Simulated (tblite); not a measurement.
## Geometry relaxation of C₂H₄F₂NaO (charge +1) (part 1 of 4)

C₂H₄F₂NaO, charge +1, computed with GFN2-xTB geometry optimisation, gas phase (tblite 0.8.0).

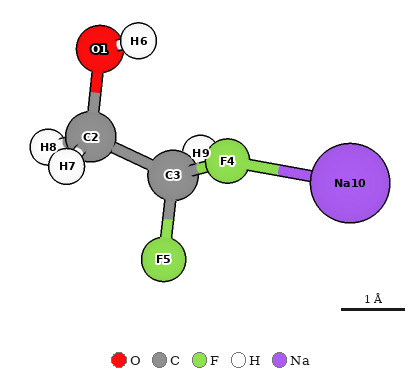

Fig. 1: The structure as given in the input (ball-and-stick view, seen at a tilt; atoms are numbered from 1 in the order of the input). Sticks mark near contacts.

### Input
```
{"job": {"kind": "relax", "xc": "GFN2-xTB", "basis": "xTB"}, "charge": 1, "multiplicity": 1}
O      1.339300    -0.922000     0.028800
C      0.055200    -0.542500    -0.463800
C     -0.540900     0.510500     0.428900
F      0.254200     1.621600     0.401900
F     -1.755700     0.882500    -0.068100
H      1.868400    -0.130200     0.005000
H      0.080000    -0.158100    -1.490100
H     -0.568300    -1.432900    -0.420400
H     -0.680900     0.193100     1.473400
Na     0.719300     3.868400     0.793600
```

The first line tells a small driver script what to run in tblite; the rest is the geometry in Å.

Hardware: 1 CPU thread, shared host.

Run as:
```bash
OMP_NUM_THREADS=1 python <driver script> task.json out
```

### Log
```
step      E/eV     max force
  0    -535.45887    1.535
  1    -535.53265    0.572
  2    -535.55318    0.365
  3    -535.56603    0.311
  4    -535.58217    0.464
  5    -535.59502    0.447
  6    -535.60897    0.358
  7    -535.62083    0.395
  8    -535.63256    0.381
  9    -535.64738    0.421
 10    -535.66016    0.345
 11    -535.66926    0.363
 12    -535.67840    0.287
 13    -535.68586    0.317
 14    -535.69119    0.252
 15    -535.69442    0.128
 16    -535.69640    0.134
 17    -535.69887    0.200
 18    -535.70177    0.234
 19    -535.70475    0.206
 20    -535.70816    0.206
 21    -535.71342    0.325
 22    -535.71903    0.309
 23    -535.72464    0.271
 24    -535.72967    0.224
 25    -535.73507    0.291
 26    -535.73953    0.716
 27    -535.75170    0.378
 28    -535.76246    0.488
 29    -535.76699    0.326
 30    -535.77048    0.245
 31    -535.77481    0.384
 32    -535.77983    0.361
 33    -535.78365    0.319
 34    -535.78651    0.140
 35    -535.78798    0.344
 36    -535.79006    0.165
 37    -535.79346    0.137
 38    -535.80169    0.474
 39    -535.80969    0.342
 40    -535.81724    0.478
 41    -535.81162    1.080
 42    -535.82919    0.237
 43    -535.83211    0.209
 44    -535.84034    0.187
 45    -535.84389    0.176
 46    -535.85021    0.182
 47    -535.85436    0.232
 48    -535.85865    0.170
 49    -535.86340    0.212
 50    -535.86732    0.234
 51    -535.87122    0.294
 52    -535.87592    0.215
 53    -535.87976    0.350
 54    -535.88322    0.174
 55    -535.88598    0.175
 56    -535.88877    0.230
 57    -535.89038    0.194
 58    -535.89157    0.140
 59    -535.89205    0.083
 60    -535.89234    0.068
 61    -535.89263    0.039
 62    -535.89298    0.041
 63    -535.89339    0.043
 64    -535.89372    0.036
 65    -535.89390    0.039
 66    -535.89398    0.031
 67    -535.89406    0.027
 68    -535.89411    0.025
 69    -535.89416    0.025
 70    -535.89422    0.027
 71    -535.89430    0.031
 72    -535.89443    0.033
 73    -535.89458    0.035
 74    -535.89474    0.041
 75    -535.89495    0.048
 76    -535.89523    0.059
 77    -535.89564    0.082
 78    -535.89613    0.089
 79    -535.89650    0.070
 80    -535.89673    0.054
 81    -535.89693    0.040
 82    -535.89717    0.036
 83    -535.89752    0.038
 84    -535.89806    0.041
 85    -535.89860    0.035
 86    -535.89886    0.025
 87    -535.89897    0.059
 88    -535.89902    0.025
 89    -535.89906    0.012
 90    -535.89907    0.010
 91    -535.89908    0.007
```

### Trajectory as extended XYZ (Å, eV, eV/Å), 78 of the 92 frames kept, from step=0 to step=91
```
10
Properties=species:S:1:pos:R:3:forces:R:3 step=0 energy=-535.45887
O     1.3393   -0.9220    0.0288   -1.2220   0.1450  -0.4310
C     0.0552   -0.5425   -0.4638    0.9020  -0.7870   0.2360
C    -0.5409    0.5105    0.4289   -1.3560  -0.7130  -0.0890
F     0.2542    1.6216    0.4019    0.3110   1.1070   0.1820
F    -1.7557    0.8825   -0.0681    0.6030   0.3330   0.3410
H     1.8684   -0.1302    0.0050    0.6780   0.2120  -0.0110
H     0.0800   -0.1581   -1.4901    0.1620  -0.0520  -0.0730
H    -0.5683   -1.4329   -0.4204   -0.0540  -0.1510  -0.0850
H    -0.6809    0.1931    1.4734    0.1000   0.1140   0.0150
Na    0.7193    3.8684    0.7936   -0.1240  -0.2070  -0.0840
10
Properties=species:S:1:pos:R:3:forces:R:3 step=1 energy=-535.53265
O     1.3218   -0.9199    0.0226   -0.0270   0.3830  -0.1020
C     0.0681   -0.5537   -0.4605    0.0160  -0.1890  -0.1140
C    -0.5602    0.5003    0.4276   -0.4150  -0.2850  -0.1090
F     0.2587    1.6374    0.4045   -0.0270   0.5400   0.1880
F    -1.7471    0.8873   -0.0633    0.1890   0.3550   0.1570
H     1.8781   -0.1272    0.0048    0.2240  -0.3230  -0.0150
H     0.0823   -0.1588   -1.4911    0.1410  -0.1130   0.0620
H    -0.5691   -1.4351   -0.4217   -0.0330  -0.2120  -0.0930
H    -0.6795    0.1947    1.4737    0.0570   0.0790   0.1130
Na    0.7175    3.8655    0.7924   -0.1260  -0.2350  -0.0880
10
Properties=species:S:1:pos:R:3:forces:R:3 step=2 energy=-535.55318
O     1.3183   -0.9121    0.0196    0.0950  -0.0330   0.0530
C     0.0706   -0.5593   -0.4621   -0.2260   0.0830  -0.1140
C    -0.5717    0.4930    0.4253    0.0650  -0.0330  -0.0010
F     0.2589    1.6507    0.4086   -0.1710   0.2150   0.1720
F    -1.7419    0.8950   -0.0594   -0.0790   0.3530   0.0450
H     1.8841   -0.1330    0.0045    0.2820  -0.0780  -0.0530
H     0.0855   -0.1612   -1.4901    0.1060  -0.1030   0.0040
H    -0.5698   -1.4396   -0.4237    0.0140  -0.2110  -0.0930
H    -0.6781    0.1966    1.4759    0.0410   0.0620   0.0770
Na    0.7148    3.8604    0.7905   -0.1270  -0.2550  -0.0900
10
Properties=species:S:1:pos:R:3:forces:R:3 step=4 energy=-535.58217
O     1.3168   -0.9063    0.0191    0.0720  -0.1080   0.1150
C     0.0629   -0.5625   -0.4676   -0.0160   0.1390   0.0840
C    -0.5825    0.4868    0.4237    0.1940   0.4110   0.0910
F     0.2474    1.6787    0.4252   -0.1870  -0.1970   0.1020
F    -1.7401    0.9273   -0.0507   -0.1040   0.1400   0.0420
H     1.9103   -0.1444   -0.0003    0.0480  -0.0980  -0.1120
H     0.0959   -0.1701   -1.4915    0.0150  -0.0350  -0.1170
H    -0.5687   -1.4576   -0.4327    0.1150   0.0100  -0.0620
H    -0.6737    0.2027    1.4822   -0.0010   0.0150  -0.0540
Na    0.7022    3.8357    0.7817   -0.1350  -0.2770  -0.0910
10
Properties=species:S:1:pos:R:3:forces:R:3 step=5 energy=-535.59502
O     1.3171   -0.9049    0.0213   -0.0040  -0.0840   0.1210
C     0.0591   -0.5616   -0.4686    0.1150   0.1370   0.1090
C    -0.5851    0.4924    0.4248    0.1480   0.4130   0.0840
F     0.2370    1.6902    0.4367   -0.0870  -0.2530   0.0560
F    -1.7409    0.9481   -0.0448   -0.0720   0.0210   0.0510
H     1.9258   -0.1532   -0.0055   -0.0600  -0.1170  -0.1350
H     0.1021   -0.1758   -1.4950   -0.0230  -0.0090  -0.0850
H    -0.5654   -1.4671   -0.4391    0.1550   0.1690  -0.0170
H    -0.6713    0.2065    1.4845   -0.0330  -0.0030  -0.0960
Na    0.6922    3.8158    0.7747   -0.1380  -0.2740  -0.0880
10
Properties=species:S:1:pos:R:3:forces:R:3 step=6 energy=-535.60897
O     1.3172   -0.9048    0.0260   -0.0900  -0.0300   0.1150
C     0.0571   -0.5577   -0.4680    0.2060   0.1240   0.0840
C    -0.5852    0.5057    0.4273    0.0490   0.2280   0.0360
F     0.2246    1.6984    0.4504    0.0820  -0.1820   0.0080
F    -1.7432    0.9714   -0.0372   -0.0260  -0.0820   0.0530
H     1.9415   -0.1654   -0.0140   -0.1270  -0.1230  -0.1470
H     0.1083   -0.1824   -1.4998   -0.0420   0.0240  -0.0090
H    -0.5587   -1.4737   -0.4462    0.1560   0.3190   0.0460
H    -0.6694    0.2106    1.4851   -0.0700  -0.0210  -0.1030
Na    0.6784    3.7884    0.7653   -0.1390  -0.2570  -0.0830
10
Properties=species:S:1:pos:R:3:forces:R:3 step=7 energy=-535.62083
O     1.3162   -0.9058    0.0325   -0.1300   0.0270   0.1030
C     0.0588   -0.5513   -0.4663    0.1980   0.1030   0.0340
C    -0.5832    0.5207    0.4301   -0.0670  -0.0580  -0.0230
F     0.2163    1.7009    0.4614    0.2470  -0.0100  -0.0240
F    -1.7461    0.9882   -0.0304    0.0230  -0.1280   0.0420
H     1.9513   -0.1774   -0.0237   -0.1150  -0.1070  -0.1420
H     0.1125   -0.1871   -1.5035   -0.0260   0.0670   0.0590
H    -0.5502   -1.4725   -0.4508    0.0990   0.3690   0.1000
H    -0.6695    0.2134    1.4836   -0.0920  -0.0320  -0.0720
Na    0.6645    3.7613    0.7562   -0.1370  -0.2310  -0.0770
10
Properties=species:S:1:pos:R:3:forces:R:3 step=8 energy=-535.63256
O     1.3135   -0.9070    0.0409   -0.1120   0.0770   0.0930
C     0.0635   -0.5427   -0.4641    0.1090   0.0790  -0.0180
C    -0.5814    0.5335    0.4323   -0.1450  -0.2930  -0.0700
F     0.2139    1.7017    0.4704    0.3470   0.1530  -0.0400
F    -1.7489    1.0000   -0.0239    0.0710  -0.1320   0.0180
H     1.9573   -0.1898   -0.0353   -0.0490  -0.0760  -0.1240
H     0.1154   -0.1896   -1.5059    0.0160   0.1200   0.0960
H    -0.5408   -1.4637   -0.4527   -0.0100   0.3150   0.1340
H    -0.6716    0.2151    1.4807   -0.0960  -0.0430  -0.0180
Na    0.6496    3.7329    0.7466   -0.1310  -0.1990  -0.0700
10
Properties=species:S:1:pos:R:3:forces:R:3 step=9 energy=-535.64738
O     1.3085   -0.9072    0.0536   -0.0290   0.1410   0.0790
C     0.0710   -0.5299   -0.4614   -0.0380   0.0430  -0.0640
C    -0.5812    0.5442    0.4338   -0.1350  -0.3890  -0.0870
F     0.2179    1.7047    0.4804    0.3380   0.2090  -0.0500
F    -1.7513    1.0115   -0.0159    0.1160  -0.1100  -0.0300
H     1.9636   -0.2064   -0.0523    0.0480  -0.0430  -0.0920
H     0.1194   -0.1898   -1.5071    0.0810   0.1900   0.1060
H    -0.5295   -1.4463   -0.4521   -0.1830   0.1580   0.1460
H    -0.6762    0.2160    1.4767   -0.0790  -0.0550   0.0510
Na    0.6284    3.6936    0.7333   -0.1170  -0.1430  -0.0590
10
Properties=species:S:1:pos:R:3:forces:R:3 step=11 energy=-535.66926
O     1.3011   -0.9010    0.0742    0.0420   0.1220   0.0390
C     0.0795   -0.5115   -0.4593   -0.1540  -0.0610  -0.0210
C    -0.5835    0.5440    0.4330    0.0790  -0.0510   0.0350
F     0.2394    1.7106    0.4883    0.0310  -0.0760  -0.0360
F    -1.7483    1.0159   -0.0093    0.0970  -0.0080  -0.1120
H     1.9713   -0.2281   -0.0787    0.1880   0.0300  -0.0610
H     0.1280   -0.1775   -1.5039    0.1390   0.2250   0.0510
H    -0.5268   -1.4147   -0.4427   -0.3390  -0.1110   0.0670
H    -0.6865    0.2132    1.4732    0.0010  -0.0440   0.0790
Na    0.5964    3.6393    0.7141   -0.0840  -0.0260  -0.0400
10
Properties=species:S:1:pos:R:3:forces:R:3 step=12 energy=-535.67840
O     1.2990   -0.8945    0.0818    0.0620   0.0780   0.0100
C     0.0788   -0.5077   -0.4593   -0.0990  -0.1010   0.0310
C    -0.5832    0.5391    0.4330    0.1290   0.1440   0.1030
F     0.2507    1.7104    0.4880   -0.1030  -0.2230  -0.0160
F    -1.7434    1.0137   -0.0111    0.0550   0.0450  -0.1200
H     1.9777   -0.2332   -0.0887    0.1390   0.0110  -0.0600
H     0.1345   -0.1651   -1.5003    0.1100   0.1690   0.0430
H    -0.5373   -1.4056   -0.4360   -0.2610  -0.1190  -0.0040
H    -0.6905    0.2103    1.4743    0.0390  -0.0220   0.0460
Na    0.5843    3.6230    0.7074   -0.0720   0.0180  -0.0330
10
Properties=species:S:1:pos:R:3:forces:R:3 step=13 energy=-535.68586
O     1.2984   -0.8871    0.0881    0.0540   0.0120  -0.0120
C     0.0763   -0.5070   -0.4589   -0.0100  -0.0890   0.0710
C    -0.5812    0.5366    0.4348    0.1100   0.2140   0.1080
F     0.2586    1.7068    0.4875   -0.1530  -0.2780   0.0070
F    -1.7378    1.0130   -0.0151    0.0240   0.0840  -0.0980
H     1.9859   -0.2375   -0.0983    0.0540  -0.0140  -0.0670
H     0.1422   -0.1514   -1.4961    0.0570   0.0850   0.0690
H    -0.5515   -1.4003   -0.4305   -0.1270  -0.0670  -0.0660
H    -0.6930    0.2075    1.4763    0.0550   0.0010   0.0190
Na    0.5727    3.6098    0.7011   -0.0640   0.0520  -0.0290
10
Properties=species:S:1:pos:R:3:forces:R:3 step=14 energy=-535.69119
O     1.2988   -0.8814    0.0933    0.0500  -0.0260  -0.0250
C     0.0743   -0.5072   -0.4574    0.0490  -0.0460   0.0860
C    -0.5783    0.5387    0.4380    0.0420   0.1350   0.0650
F     0.2615    1.7006    0.4886   -0.1090  -0.2260   0.0250
F    -1.7334    1.0163   -0.0189    0.0150   0.0960  -0.0640
H     1.9944   -0.2423   -0.1078   -0.0360  -0.0510  -0.0700
H     0.1496   -0.1403   -1.4916    0.0080   0.0140   0.1010
H    -0.5634   -1.3975   -0.4282   -0.0020   0.0030  -0.0980
H    -0.6940    0.2057    1.4784    0.0440   0.0200   0.0060
Na    0.5612    3.5978    0.6948   -0.0590   0.0820  -0.0270
10
Properties=species:S:1:pos:R:3:forces:R:3 step=15 energy=-535.69442
O     1.3001   -0.8787    0.0962    0.0130  -0.0660  -0.0160
C     0.0738   -0.5076   -0.4550    0.0590  -0.0070   0.0730
C    -0.5758    0.5425    0.4411   -0.0380  -0.0150   0.0150
F     0.2610    1.6931    0.4902   -0.0090  -0.0890   0.0390
F    -1.7306    1.0209   -0.0222    0.0230   0.0870  -0.0310
H     1.9991   -0.2467   -0.1152   -0.0570  -0.0500  -0.0760
H     0.1543   -0.1336   -1.4870   -0.0170  -0.0210   0.1100
H    -0.5702   -1.3957   -0.4288    0.0700   0.0420  -0.0980
H    -0.6937    0.2052    1.4797    0.0160   0.0270   0.0110
Na    0.5526    3.5911    0.6900   -0.0600   0.0920  -0.0270
10
Properties=species:S:1:pos:R:3:forces:R:3 step=17 energy=-535.69887
O     1.3025   -0.8794    0.1006   -0.0330  -0.0800   0.0210
C     0.0763   -0.5069   -0.4478   -0.0050   0.0130   0.0010
C    -0.5754    0.5463    0.4457   -0.0800  -0.1560  -0.0250
F     0.2610    1.6813    0.4968    0.1480   0.1230   0.0560
F    -1.7259    1.0342   -0.0265    0.0460   0.0250   0.0080
H     2.0031   -0.2579   -0.1310   -0.0170  -0.0330  -0.0690
H     0.1600   -0.1271   -1.4756   -0.0130  -0.0020   0.0450
H    -0.5726   -1.3903   -0.4360    0.0730   0.0010  -0.0540
H    -0.6935    0.2066    1.4821   -0.0580   0.0100   0.0460
Na    0.5353    3.5835    0.6807   -0.0620   0.0980  -0.0280
10
Properties=species:S:1:pos:R:3:forces:R:3 step=18 energy=-535.70177
O     1.3030   -0.8813    0.1058    0.0250   0.0030   0.0120
C     0.0787   -0.5051   -0.4419   -0.0540   0.0020  -0.0470
C    -0.5775    0.5466    0.4490   -0.0220  -0.1090  -0.0090
F     0.2648    1.6761    0.5049    0.1780   0.1390   0.0600
F    -1.7210    1.0473   -0.0288    0.0570  -0.0310   0.0250
H     2.0073   -0.2697   -0.1471   -0.0550  -0.0930  -0.0240
H     0.1650   -0.1218   -1.4657    0.0000   0.0310  -0.0270
H    -0.5719   -1.3849   -0.4430    0.0380  -0.0600  -0.0190
H    -0.6951    0.2080    1.4850   -0.1070  -0.0050   0.0560
Na    0.5175    3.5753    0.6709   -0.0590   0.1230  -0.0260
10
Properties=species:S:1:pos:R:3:forces:R:3 step=19 energy=-535.70475
O     1.3048   -0.8838    0.1082   -0.0610  -0.0310   0.0360
C     0.0800   -0.5059   -0.4367   -0.0610  -0.0040  -0.0790
C    -0.5794    0.5427    0.4519    0.0670   0.0050   0.0270
F     0.2723    1.6699    0.5105    0.1430   0.1290   0.0720
F    -1.7146    1.0546   -0.0331    0.0560  -0.0630   0.0450
H     2.0062   -0.2788   -0.1598    0.0290  -0.0490  -0.0250
H     0.1680   -0.1153   -1.4554    0.0090   0.0480  -0.1000
H    -0.5726   -1.3822   -0.4500    0.0180  -0.1180   0.0060
H    -0.6982    0.2087    1.4892   -0.1370  -0.0120   0.0470
Na    0.5040    3.5805    0.6643   -0.0620   0.0950  -0.0290
10
Properties=species:S:1:pos:R:3:forces:R:3 step=20 energy=-535.70816
O     1.3048   -0.8861    0.1136   -0.0340   0.0320  -0.0020
C     0.0806   -0.5056   -0.4323   -0.0480  -0.0110  -0.0840
C    -0.5802    0.5404    0.4561    0.1520   0.1230   0.0660
F     0.2830    1.6667    0.5201    0.0670   0.0320   0.0750
F    -1.7063    1.0646   -0.0358    0.0540  -0.0790   0.0560
H     2.0088   -0.2927   -0.1773    0.0010  -0.0980   0.0200
H     0.1732   -0.1068   -1.4461    0.0090   0.0510  -0.1410
H    -0.5728   -1.3800   -0.4576    0.0010  -0.1370   0.0250
H    -0.7044    0.2096    1.4945   -0.1410  -0.0080   0.0130
Na    0.4840    3.5803    0.6538   -0.0610   0.0970  -0.0290
10
Properties=species:S:1:pos:R:3:forces:R:3 step=21 energy=-535.71342
O     1.3044   -0.8896    0.1202   -0.0400   0.0630  -0.0520
C     0.0806   -0.5060   -0.4274   -0.0060  -0.0050  -0.0730
C    -0.5784    0.5384    0.4637    0.2190   0.2220   0.0910
F     0.3006    1.6622    0.5355   -0.0510  -0.0950   0.0780
F    -1.6925    1.0768   -0.0391    0.0500  -0.0670   0.0690
H     2.0109   -0.3148   -0.2015    0.0090  -0.1240   0.0630
H     0.1802   -0.0934   -1.4349   -0.0030   0.0320  -0.1520
H    -0.5726   -1.3807   -0.4689   -0.0060  -0.1050   0.0500
H    -0.7169    0.2108    1.5028   -0.1110   0.0020  -0.0450
Na    0.4543    3.5867    0.6387   -0.0610   0.0770  -0.0300
10
Properties=species:S:1:pos:R:3:forces:R:3 step=22 energy=-535.71903
O     1.3028   -0.8928    0.1272    0.0100   0.1030  -0.1190
C     0.0806   -0.5053   -0.4238    0.0310   0.0120  -0.0500
C    -0.5728    0.5403    0.4735    0.2100   0.2150   0.0730
F     0.3191    1.6576    0.5556   -0.1410  -0.1920   0.0760
F    -1.6768    1.0909   -0.0400    0.0450  -0.0280   0.0700
H     2.0145   -0.3428   -0.2278   -0.0120  -0.1640   0.1180
H     0.1881   -0.0792   -1.4262   -0.0240   0.0020  -0.1190
H    -0.5707   -1.3830   -0.4807   -0.0090  -0.0180   0.0790
H    -0.7330    0.2125    1.5109   -0.0500   0.0100  -0.0960
Na    0.4190    3.5921    0.6204   -0.0600   0.0600  -0.0310
10
Properties=species:S:1:pos:R:3:forces:R:3 step=24 energy=-535.72967
O     1.2991   -0.8948    0.1366    0.1230   0.0820  -0.1580
C     0.0827   -0.4986   -0.4206    0.0530   0.0440  -0.0160
C    -0.5545    0.5537    0.4927   -0.0200  -0.0620  -0.0480
F     0.3444    1.6451    0.5987   -0.0930  -0.1290   0.0710
F    -1.6487    1.1202   -0.0347    0.0270   0.0760   0.0230
H     2.0255   -0.4038   -0.2710   -0.0140  -0.1620   0.1540
H     0.2013   -0.0565   -1.4185   -0.0610  -0.0410  -0.0120
H    -0.5640   -1.3833   -0.4961   -0.0300   0.1640   0.1190
H    -0.7637    0.2166    1.5189    0.0760  -0.0180  -0.1000
Na    0.3486    3.5919    0.5831   -0.0620   0.0450  -0.0320
10
Properties=species:S:1:pos:R:3:forces:R:3 step=25 energy=-535.73507
O     1.2993   -0.8935    0.1386    0.0830  -0.0080  -0.0730
C     0.0857   -0.4922   -0.4197    0.0440   0.0490  -0.0160
C    -0.5451    0.5613    0.5009   -0.1590  -0.2170  -0.1110
F     0.3526    1.6357    0.6224    0.0290   0.0150   0.0760
F    -1.6354    1.1379   -0.0301    0.0120   0.1080  -0.0170
H     2.0334   -0.4384   -0.2889    0.0640  -0.0830   0.0880
H     0.2068   -0.0469   -1.4166   -0.0680  -0.0380   0.0170
H    -0.5613   -1.3769   -0.4990   -0.0500   0.1950   0.1190
H    -0.7762    0.2180    1.5188    0.1080  -0.0630  -0.0500
Na    0.3108    3.5855    0.5626   -0.0630   0.0410  -0.0330
10
Properties=species:S:1:pos:R:3:forces:R:3 step=26 energy=-535.73953
O     1.3001   -0.8906    0.1517    0.5860   0.2170  -0.3490
C     0.0936   -0.4770   -0.4120    0.0010   0.0430  -0.0450
C    -0.5306    0.5728    0.5199   -0.2950  -0.3080  -0.1610
F     0.3797    1.6129    0.6781    0.1360   0.1840   0.0960
F    -1.6018    1.1862   -0.0253    0.0560   0.0890  -0.0290
H     2.0568   -0.5213   -0.3455   -0.4080  -0.3050   0.3950
H     0.2254   -0.0167   -1.4013   -0.0810  -0.0420   0.0420
H    -0.5610   -1.3553   -0.5090   -0.0670   0.2070   0.1140
H    -0.8038    0.2198    1.5231    0.1320  -0.1130  -0.0310
Na    0.2123    3.5597    0.5093   -0.0580   0.0290  -0.0320
10
Properties=species:S:1:pos:R:3:forces:R:3 step=27 energy=-535.75170
O     1.3050   -0.8873    0.1467    0.2170   0.0120  -0.0300
C     0.0988   -0.4686   -0.4139    0.0030   0.0150  -0.0320
C    -0.5269    0.5746    0.5220   -0.2490  -0.2380  -0.1560
F     0.3841    1.6064    0.6999    0.1970   0.2610   0.0910
F    -1.5920    1.2024   -0.0197    0.0290   0.0780  -0.0840
H     2.0637   -0.5530   -0.3495   -0.0990  -0.0850   0.1040
H     0.2259   -0.0124   -1.4040   -0.0580  -0.0030   0.0160
H    -0.5603   -1.3416   -0.5028   -0.0940   0.1240   0.0680
H    -0.8092    0.2178    1.5178    0.1090  -0.1840   0.0530
Na    0.1815    3.5521    0.4925   -0.0550   0.0190  -0.0300
```

The GFN2-xTB geometry optimisation behind this (10 atoms in its input) took 0.36 s of wall time on one thread of Arm Neoverse V1. The machine was shared with other jobs.
